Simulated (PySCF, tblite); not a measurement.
# Ga2H9N2O3Sc, a small molecule taken as a stand-in for a surface group (GaN 2-ring): infrared bands, NMR shifts and electronic excitations, part 2 of 2

tblite 0.8.0 and PySCF 2.14.0. Atoms count from 0, parts from 1.

## (4) NMR shieldings: PBE0/pcSseg-1

Job settings and geometry (Å):

```
{"job": {"kind": "nmr", "xc": "PBE0", "basis": "pcSseg-1"}, "charge": 0, "multiplicity": 1}
N     -0.421112     1.241176     1.226815
Ga    -1.588695     0.206349    -0.072356
N     -0.351793     0.788208    -1.573479
Ga     1.121849     1.404973    -0.199152
O      2.091532    -0.046039     0.058841
Sc     0.705006    -1.342812     0.233374
O      0.472889    -2.310682    -1.340337
O      0.394856    -1.767884     2.019340
H     -0.086721     0.686737     2.010470
H     -0.762422     2.101640     1.639337
H     -3.010285     0.841351    -0.210442
H     -1.366526    -1.329059     0.182308
H     -0.666255     1.472067    -2.252091
H      0.015877     0.017766    -2.125397
H      1.644455     2.848446    -0.418836
H      0.954936    -2.805849    -2.009535
H      0.852409    -2.006389     2.831142
```

With the program's defaults for keys left out, this is: GIAO PBE0/pcSseg-1 NMR shielding, non-relativistic, gas phase.

Log:

```text
coarse grid: 70304 points
cycle   1  E = -4948.5784052814  dE =  4.334e-01  |g| = 2.502e+00  |ddm| = 4.524e+00
cycle   2  E = -4940.6764361523  dE =  7.902e+00  |g| = 5.492e+00  |ddm| = 1.015e+01
cycle   3  E = -4949.1674066247  dE = -8.491e+00  |g| = 1.642e+00  |ddm| = 9.178e+00
cycle   4  E = -4949.6536883052  dE = -4.863e-01  |g| = 5.305e-01  |ddm| = 1.756e+00
cycle   5  E = -4949.7003878465  dE = -4.670e-02  |g| = 1.581e-01  |ddm| = 4.924e-01
cycle   6  E = -4949.7042495990  dE = -3.862e-03  |g| = 8.983e-02  |ddm| = 1.812e-01
cycle   7  E = -4949.7055730530  dE = -1.323e-03  |g| = 2.580e-02  |ddm| = 6.229e-02
cycle   8  E = -4949.7056964707  dE = -1.234e-04  |g| = 8.082e-03  |ddm| = 2.321e-02
cycle   9  E = -4949.7057070016  dE = -1.053e-05  |g| = 1.759e-03  |ddm| = 8.760e-03
cycle  10  E = -4949.7057074519  dE = -4.502e-07  |g| = 3.711e-04  |ddm| = 1.892e-03
final grid: 143576 points
cycle  11  E = -4949.7057752733  dE = -1.972e-07  |g| = 5.086e-04  |ddm| = 3.082e-03
cycle  12  E = -4949.7057751906  dE =  8.273e-08  |g| = 8.250e-04  |ddm| = 1.153e-03
cycle  13  E = -4949.7057753285  dE = -1.379e-07  |g| = 6.336e-05  |ddm| = 6.769e-04
cycle  14  E = -4949.7057753291  dE = -5.857e-10  |g| = 3.021e-05  |ddm| = 6.165e-05
converged SCF energy = -4949.7057753291

GIAO shielding tensors (ppm)
atom      isotropic    diamagn.    paramagn.     s11        s22        s33       span
  0 N      229.912     322.672     -92.760    203.743    236.450    249.543     45.800
  1 Ga    1484.628    2636.949   -1152.321   1429.423   1432.515   1591.947    162.524
  2 N      229.914     322.682     -92.768    203.656    236.440    249.646     45.990
  3 Ga    1500.374    2637.899   -1137.525   1375.531   1383.290   1742.301    366.770
  4 O      -68.767     409.915    -478.681   -266.241   -145.619    205.560    471.801
  5 Sc     588.386    1515.295    -926.909    332.108    703.877    729.174    397.066
  6 O      132.822     394.149    -261.326    -23.487     91.632    330.321    353.808
  7 O      131.350     394.139    -262.789    -30.472     93.913    330.608    361.080
  8 H       29.587      32.168      -2.581     22.265     24.865     41.632     19.367
  9 H       29.956      30.959      -1.003     23.982     24.667     41.219     17.236
 10 H       26.620      27.668      -1.048     20.388     21.281     38.192     17.805
 11 H       26.419      29.356      -2.937     19.308     22.621     37.329     18.021
 12 H       29.953      30.955      -1.003     23.981     24.666     41.212     17.231
 13 H       29.577      32.154      -2.577     22.249     24.847     41.634     19.385
 14 H       26.614      27.596      -0.982     20.085     20.678     39.079     18.994
 15 H       28.402      31.593      -3.192     22.010     23.728     39.466     17.456
 16 H       28.335      31.614      -3.279     21.911     23.776     39.317     17.407
```

It took 5.1 min on 1 thread of Intel Xeon at 2.50GHz, shared host; peak memory 1.3 GiB.

No reference compound was run at this level, so shieldings alone are listed. Atoms listed in one row are averaged.

```csv
atoms,environment,σ (ppm)
H11,bridging hydrogen,26.42
H14,,26.61
H10,,26.62
"H15, H16",hydrogen on an oxygen bonded to Sc,28.37
"H8, H13",hydrogen on a nitrogen bonded to 2 Ga,29.58
"H9, H12",hydrogen on a nitrogen bonded to 2 Ga,29.95
"N0, N2","nitrogen bonded to 2 Ga, 2 H",229.9
Ga1,,1485
Ga3,,1500
O4,"oxygen bonded to Ga, Sc",-68.8
"O6, O7","oxygen bonded to Sc, H",132.1
Sc5,,588
```

The run also stored atomic charges by several schemes (e):

```csv
atoms,Mulliken,IAO,Hirshfeld,ESP fit
"N0, N2",-0.80,-0.74,-0.26,-0.73
Ga1,0.71,0.51,0.39,0.55
Ga3,0.93,0.74,0.43,0.74
O4,-0.85,-0.79,-0.47,-0.82
Sc5,1.10,1.21,0.57,1.41
"O6, O7",-0.68,-0.79,-0.42,-0.97
```

IAO charges:

N0 -0.74; Ga1 0.51; N2 -0.74; Ga3 0.74; O4 -0.79; Sc5 1.21; O6 -0.79; O7 -0.79; H8 0.28; H9 0.28; H10 -0.13; H11 -0.12; H12 0.28; H13 0.28; H14 -0.15; H15 0.34; H16 0.34

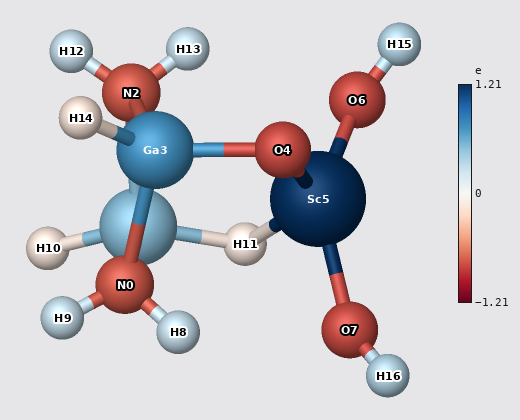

IAO charges, as colours on the atoms.

Mayer bond orders: N0–Ga1 0.53, Ga1–N2 0.53, N2–Ga3 0.42, Ga3–O4 0.91, O4–Sc5 0.90, Sc5–O6 0.86, Sc5–O7 0.86, Ga3–N0 0.42.

Ring of atoms N0, Ga1, N2, Ga3: NICS(0) -4.1, NICS(1) -1.4, NICS(1)zz 5.5 ppm (means of both faces).

The two faces differ (NICS(1)zz 9.1 and 1.8 ppm).

## (5) Excited states and response: PBE0/def2-SVP

The job, as its differences from that of step 4:

```diff
@@ -1,2 +1,2 @@
-{"job": {"kind": "nmr", "xc": "PBE0", "basis": "pcSseg-1"}, "charge": 0, "multiplicity": 1}
+{"job": {"kind": "uv", "xc": "PBE0", "basis": "def2-SVP", "nstates": 6, "ntriplets": 2, "ip": false}, "charge": 0, "multiplicity": 1}
 N     -0.421112     1.241176     1.226815
```

With the program's defaults for keys left out, this is: TDDFT PBE0/def2-SVP, vertical, gas phase, core orbitals frozen in the response.

Log:

```text
coarse grid: 70304 points
cycle   1  E = -4948.3993314963  dE =  4.428e-01  |g| = 1.986e+00  |ddm| = 4.714e+00
cycle   2  E = -4941.2306906960  dE =  7.169e+00  |g| = 4.958e+00  |ddm| = 9.720e+00
cycle   3  E = -4949.0287784329  dE = -7.798e+00  |g| = 1.223e+00  |ddm| = 8.986e+00
cycle   4  E = -4949.3077778218  dE = -2.790e-01  |g| = 5.937e-01  |ddm| = 1.699e+00
cycle   5  E = -4949.3759224915  dE = -6.814e-02  |g| = 1.211e-01  |ddm| = 5.017e-01
cycle   6  E = -4949.3779075761  dE = -1.985e-03  |g| = 8.094e-02  |ddm| = 1.683e-01
cycle   7  E = -4949.3791467461  dE = -1.239e-03  |g| = 1.796e-02  |ddm| = 6.448e-02
cycle   8  E = -4949.3792137780  dE = -6.703e-05  |g| = 4.748e-03  |ddm| = 1.801e-02
cycle   9  E = -4949.3792176558  dE = -3.878e-06  |g| = 1.390e-03  |ddm| = 5.075e-03
final grid: 143576 points
cycle  10  E = -4949.3792950047  dE =  1.294e-07  |g| = 2.025e-03  |ddm| = 3.834e-03
cycle  11  E = -4949.3792935139  dE =  1.491e-06  |g| = 3.483e-03  |ddm| = 4.418e-03
cycle  12  E = -4949.3792955736  dE = -2.060e-06  |g| = 6.082e-04  |ddm| = 3.074e-03
cycle  13  E = -4949.3792956394  dE = -6.575e-08  |g| = 6.090e-05  |ddm| = 4.522e-04
cycle  14  E = -4949.3792956400  dE = -6.594e-10  |g| = 2.102e-05  |ddm| = 6.027e-05
converged SCF energy = -4949.3792956400

Static polarisability (au): isotropic 94.355, principal 90.456 92.385 100.224

Singlet excitations
state   eV       nm        f      main configurations
  1   5.1232    242.0   0.00143   H->L 0.98
  2   5.4368    228.0   0.01001   H-1->L 0.94
  3   5.6990    217.6   0.00054   H-2->L 0.65, H-3->L 0.32
  4   5.8227    212.9   0.01070   H-3->L 0.64, H-2->L 0.31
  5   6.0351    205.4   0.00907   H-4->L 0.90
  6   6.1545    201.5   0.00898   H-5->L 0.96

Triplet excitations (Tamm-Dancoff, eV): 5.0527 5.2476
```

Run time: 2.9 min. Hardware: 1 thread of Intel Xeon at 2.50GHz, shared host; peak memory 1.2 GiB.

Frontier orbitals and where they lie:

```csv
orbital,eV,atoms
HOMO−3,-7.95,"O7 47 %, O6 25 %, Sc5 10 %"
HOMO−2,-7.94,"O6 43 %, O7 20 %, O4 16 %"
HOMO−1,-7.57,"O4 45 %, Ga3 10 %, N2 9 %"
HOMO,-7.33,"O4 44 %, O6 21 %, O7 20 %"
LUMO,-0.68,"Sc5 61 %, Ga1 12 %, Ga3 4 %"
LUMO+1,0.12,"Ga1 41 %, Ga3 22 %, Sc5 12 %"
LUMO+2,0.32,"Sc5 69 %, Ga1 6 %, H15 4 %"
```

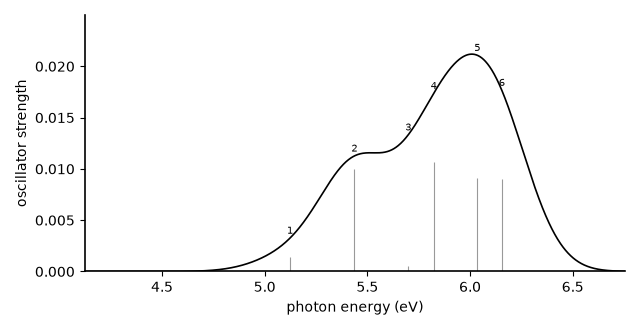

Absorption spectrum from the 6 singlet states computed; above the last one it falls off for lack of states. Lines are broadened to a width of 0.40 eV (Gaussian).

Further results of this job:

```csv
property,computed
dipole moment (D),1.89
polarisability (Å³),13.98
HOMO–LUMO gap (eV),6.64
−ε(HOMO) (eV),7.33
```

## (6) NMR shieldings: PBE0/cc-pVDZ

The job, as its differences from that of step 5:

```diff
@@ -1,2 +1,2 @@
-{"job": {"kind": "uv", "xc": "PBE0", "basis": "def2-SVP", "nstates": 6, "ntriplets": 2, "ip": false}, "charge": 0, "multiplicity": 1}
+{"job": {"kind": "nmr", "xc": "PBE0", "basis": "cc-pVDZ", "pop": true}, "charge": 0, "multiplicity": 1}
 N     -0.421112     1.241176     1.226815
```

With the program's defaults for keys left out, this is: GIAO PBE0/cc-pVDZ NMR shielding, non-relativistic, gas phase.

Log:

```text
coarse grid: 70304 points
cycle   1  E = -4949.1813521057  dE =  6.126e-01  |g| = 2.027e+00  |ddm| = 3.496e+01
cycle   2  E = -4941.5861411566  dE =  7.595e+00  |g| = 5.115e+00  |ddm| = 3.677e+01
cycle   3  E = -4949.8220117287  dE = -8.236e+00  |g| = 1.289e+00  |ddm| = 2.281e+01
cycle   4  E = -4950.1170897052  dE = -2.951e-01  |g| = 6.462e-01  |ddm| = 1.281e+01
cycle   5  E = -4950.1965776263  dE = -7.949e-02  |g| = 1.329e-01  |ddm| = 1.405e+00
cycle   6  E = -4950.1988177930  dE = -2.240e-03  |g| = 9.196e-02  |ddm| = 1.296e+00
cycle   7  E = -4950.2004843428  dE = -1.667e-03  |g| = 2.209e-02  |ddm| = 5.095e-01
cycle   8  E = -4950.2005880364  dE = -1.037e-04  |g| = 4.384e-03  |ddm| = 6.015e-02
cycle   9  E = -4950.2005922941  dE = -4.258e-06  |g| = 1.046e-03  |ddm| = 1.723e-02
final grid: 143576 points
cycle  10  E = -4950.2006176103  dE = -2.396e-07  |g| = 9.815e-04  |ddm| = 1.303e-02
cycle  11  E = -4950.2006175308  dE =  7.952e-08  |g| = 1.169e-03  |ddm| = 9.354e-03
cycle  12  E = -4950.2006177943  dE = -2.635e-07  |g| = 3.495e-04  |ddm| = 6.491e-03
cycle  13  E = -4950.2006178188  dE = -2.446e-08  |g| = 5.086e-05  |ddm| = 1.507e-03
cycle  14  E = -4950.2006178194  dE = -5.530e-10  |g| = 1.196e-05  |ddm| = 1.049e-04
converged SCF energy = -4950.2006178194

GIAO shielding tensors (ppm)
atom      isotropic    diamagn.    paramagn.     s11        s22        s33       span
  0 N      236.356     306.812     -70.457    208.443    245.247    255.377     46.934
  1 Ga    1681.319    2639.710    -958.391   1639.221   1640.314   1764.423    125.202
  2 N      236.368     306.815     -70.447    208.386    245.272    255.447     47.062
  3 Ga    1700.277    2640.821    -940.544   1594.482   1614.905   1891.444    296.962
  4 O      -35.731     391.811    -427.542   -214.871   -102.863    210.542    425.413
  5 Sc     647.701    1522.313    -874.611    419.868    751.222    772.014    352.146
  6 O      154.165     383.994    -229.829     12.745    110.618    339.133    326.388
  7 O      152.816     384.055    -231.239      6.303    112.842    339.303    333.001
  8 H       30.059      30.644      -0.585     22.928     25.506     41.743     18.815
  9 H       30.113      29.618       0.496     24.300     24.981     41.059     16.758
 10 H       26.515      28.131      -1.616     20.172     21.037     38.335     18.163
 11 H       26.661      30.900      -4.239     19.273     22.796     37.915     18.642
 12 H       30.110      29.613       0.497     24.299     24.980     41.052     16.752
 13 H       30.050      30.630      -0.580     22.912     25.490     41.747     18.834
 14 H       26.402      28.375      -1.973     19.718     20.176     39.311     19.593
 15 H       28.849      31.380      -2.531     22.363     24.452     39.732     17.369
 16 H       28.786      31.403      -2.616     22.267     24.502     39.589     17.322
```

It took 4 min on 1 thread of Intel Xeon at 2.50GHz, shared host; peak memory 1.2 GiB.

In short: σ N0 236.4, Ga1 1681, Ga3 1700, O4 -35.7, H14 26.40, H10 26.51 ppm (means over like atoms).

## (7) Run by run: NMR shifts

Isotropic shieldings (ppm) of some atoms, chosen among heavy atoms and hydrogens apart, means over like atoms, with basis size and wall time:

```csv
run,H15,H8,Ga1,Ga3,O4,O6,Sc5,functions,time
PBE0/pcSseg-1,28.37,29.58,1485,1500,-68.8,132.1,588,257,5.1 min
PBE0/cc-pVDZ,28.82,30.05,1681,1700,-35.7,153.5,648,212,4 min
```

## (8) Outcome

What follows sums up all 2 parts.

| quantity | value |
| --- | --- |
| strongest single infrared mode (GFN1-xTB) | 598 cm⁻¹ |
| shieldings of H, N, Ga (PBE0/pcSseg-1, a mean where the table joins atoms) | H11 26.4, H14 26.6, H10 26.6, H15 28.4, H8 29.6, H9 30.0, N0 229.9, Ga1 1484.6 ppm and more |
| lowest singlet (PBE0/def2-SVP) | 5.12 eV (242 nm), f = 0.001 |
| brightest single state of those computed | state 4, 5.82 eV, f = 0.011 |
| lowest triplet | 5.05 eV |
| range of the shielding of Ga3 | 1500 to 1700 ppm |

In words: On relaxing, metal atoms bound new neighbours (Sc5–H11). No mode is imaginary at GFN1-xTB; the softest lies at 85 cm⁻¹. At PBE0/pcSseg-1: The largest span, 472 ppm, is at O4, where the paramagnetic term is -479 ppm. The lowest singlet, at 5.12 eV, is HOMO→LUMO 0.98 and is weak; of the 6 states computed, the strongest absorption comes from state 4 at 5.82 eV. The lowest triplet lies 0.07 eV below the lowest singlet (triplets in Tamm-Dancoff, singlets in full TDDFT). Across the 2 runs the shielding of Ga3 moves most, between 1500 (PBE0/pcSseg-1) and 1700 ppm (PBE0/cc-pVDZ). Tight-binding geometries are rough for metal atoms; that holds for every run here that uses one unrelaxed. Spin-orbit coupling is left out, which matters for shieldings and couplings at and beside the heavy atoms. A capped cluster stands for the solid here, so long-range fields and strain are missing, and bands or shifts of the capping hydrogens have no counterpart in it.
